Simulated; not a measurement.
# States layer by layer in Ag(110)-(1x3)-Au, hollow site

The density of states of Ag(110)-(1x3)-Au, hollow site, projected onto the atoms of each layer (r²SCAN, 6 × 20 k-points in the plane). Symbols along the top name the layers, the dashed line is the Fermi level. The brightest or darkest 1 % of values share one colour.

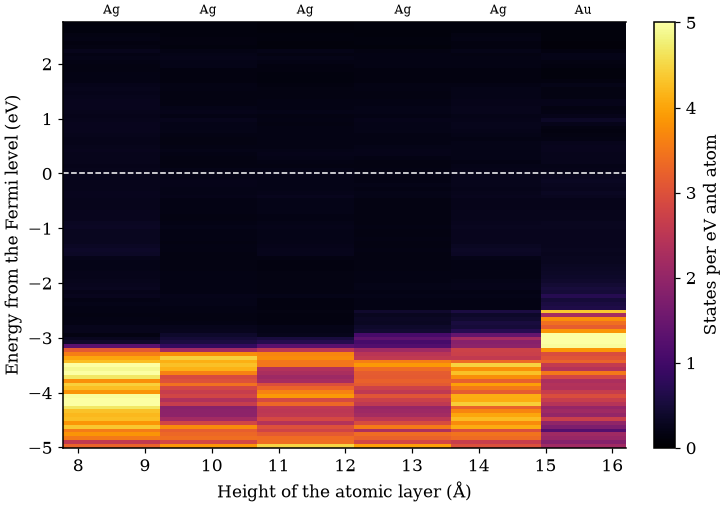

Within 1 eV of the Fermi level several layers, among them the Ag one at 8.5 Å, have the most states, 0.25 per eV and atom, and the Ag layers at 9.9 and 12.9 Å the fewest, 0.19. Only some of the empty bands were computed, so the map stops below the last of them and may lack states near its top. Spin–orbit coupling is left out.

The run (SCF and DOS, r2SCAN, Ag15Au, 16 atoms, k-mesh 6×20×1, cutoff 500 eV) took 6.4 min on 4 threads of AMD EPYC 9R14 (Zen 4), shared host.
